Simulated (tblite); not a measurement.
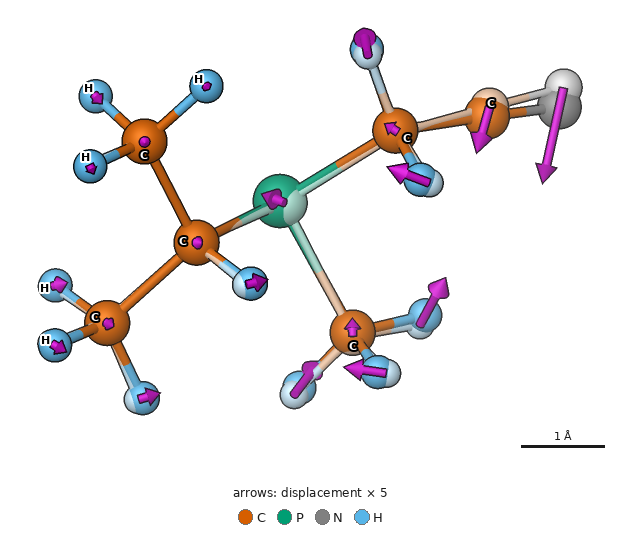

This is a relaxation of C6H12NP. The starting structure is drawn faded, the final one solid; purple arrows show the displacements, magnified 5 times. The two geometries are superimposed by the best rigid fit.

Style: ball-and-stick. Shown at a tilt.

The calculation used GFN2-xTB geometry optimisation, gas phase (tblite 0.8.0). 

### Which element moves most?

Nitrogen: up to 0.24 Å, against 0.17 Å for hydrogen.

### Describe the change and its energy.

The largest move after the best rigid fit is that of the N atom, 0.24 Å. Largest moves by element: N 0.24 Å, H 0.17 Å, C 0.13 Å, P 0.08 Å. Some distances before and after: C–C 1.475 → 1.431 Å, C–P 1.850 → 1.886 Å, C–N 1.164 → 1.144 Å, C–H 1.106 → 1.089 Å. Among the angles between lasting bonds that change: C–P–C 100.5° → 97.3°, H–C–H 106.9° → 109.9°, C–P–C 99.2° → 96.7°. The energy falls by 13.6 kJ/mol in 64 geometry steps. Cost: 0.41 s on 1 thread of Arm Neoverse V2 (shared host).
